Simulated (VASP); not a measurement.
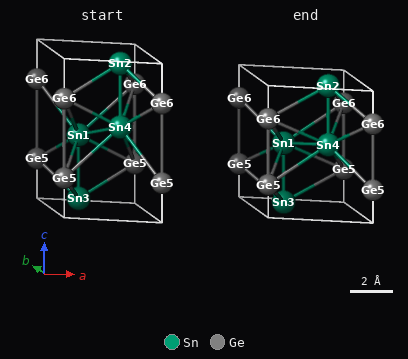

The structure of solid Sn2Ge (a generated structure, set up in P6_3/mmc) before (left) and after (right) a relaxation, at one scale.

Style: ball-and-stick. Shown: the cell of the calculation, slightly off an axis.

The run lets cell and atoms move.

All numbers below come from Kohn-Sham DFT of a periodic cell, PBE, VASP PAW PBE potentials, recommended in VASP.

Input
```
PREC = Normal
ENCUT = 520
EDIFF = 1E-4
ISMEAR = 0
SIGMA = 0.15
LREAL = F
LASPH = T
NELM = 60
ALGO = Fast
ISIF = 3
LWAVE = F
LCHARG = F
GGA = PE
IBRION = 2
NSW = 24
EDIFFG = -0.08
```

Command:
```bash
cat potpaw_PBE.64/Sn_d/POTCAR potpaw_PBE.64/Ge_d/POTCAR > POTCAR
mpirun -np 1 vasp_std > vasp.out
```

### Describe what moved and what it gained.

The relaxation stopped without meeting its thresholds, so the last structure isn't shown to be converged. The largest moves relative to the cell, 0.15 Å, are those of Sn1, Sn2, Sn3 and Sn4. Sn4 goes along −c. Ge stays in place. The drawn cell changes as follows: a = b 4.852 → 5.198 Å (+7.1 %), c 7.800 → 6.478 Å (−17.0 %); the volume changes by −4.7 %. Some distances before and after: Ge5–Ge6 3.900 → 3.239 Å, Sn1–Sn3 3.120 → 2.898 Å, Sn1–Ge6 3.650 → 3.494 Å, Sn1–Ge5 3.206 → 3.332 Å. Among the angles between lasting bonds that change: Sn3–Sn1–Sn4 105.6° → 96.5°, Sn4–Sn1–Sn4 113.1° → 118.7°. The space group stays P6_3/mmc (No. 194). Over 23 geometry steps the energy falls by 0.311 eV per cell of the calculation. Largest force component: 0.25 eV/Å at the start, 0.28 eV/Å at the end. The pressure goes from 1.54 to 0.80 GPa.

Run time: the PBE cell relaxation behind this (6 atoms in its input) lasted 6.7 min of wall time on one MPI rank of Intel Xeon Platinum 8488C (Sapphire Rapids). The host was shared with other jobs, which can slow a run.
